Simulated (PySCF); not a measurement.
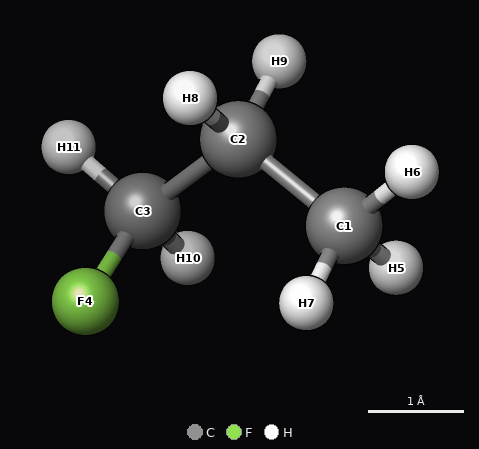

This is the input geometry for a relaxation of C3H7F. A ball-and-stick model, seen at a tilt.

The start comes from MMFF94s.

Computed with PySCF 2.14.0, density-fitted response routines, PBE0-D3(BJ)/def2-SVP geometry optimisation, gas phase.

```xyz
11

C    -1.2548   -0.2240   -0.0413
C    -0.0018    0.6315    0.0575
C     1.2574   -0.2162    0.0693
F     1.3542   -0.8899   -1.1075
H    -1.3304   -0.9081    0.8100
H    -2.1469    0.4102   -0.0476
H    -1.2546   -0.8183   -0.9605
H     0.0276    1.3131   -0.7998
H    -0.0452    1.2389    0.9678
H     1.2471   -0.9482    0.8822
H     2.1476    0.4111    0.1698
```

Question: Predict the outcome.

Answer: The energy falls by 0.67 kcal/mol in 4 geometry steps. Largest force component: 0.68 eV/Å at the start, 0.004 eV/Å at the end. The atom that moves furthest after the best rigid fit is F4 (0.047 Å). Largest moves by element: F 0.047 Å, H 0.046 Å, C 0.015 Å. Among the contacts that change: C3–F4 1.359 → 1.376 Å, C3–H10 1.094 → 1.105 Å, C2–H8 1.096 → 1.103 Å, C1–H5 1.095 → 1.102 Å.

The structure at the end:

```xyz
11

C    -1.2684   -0.2210   -0.0467
C    -0.0066    0.6188    0.0645
C     1.2583   -0.2072    0.0572
F     1.3497   -0.9367   -1.1062
H    -1.3648   -0.9136    0.8051
H    -2.1707    0.4075   -0.0718
H    -1.2478   -0.8244   -0.9659
H     0.0427    1.3410   -0.7681
H    -0.0143    1.2163    0.9924
H     1.2693   -0.9160    0.9052
H     2.1526    0.4353    0.1341
```

Timing: the PBE0-D3(BJ)/def2-SVP geometry optimisation behind this (11 atoms in its input) took 21 s on one thread (processor not recorded).
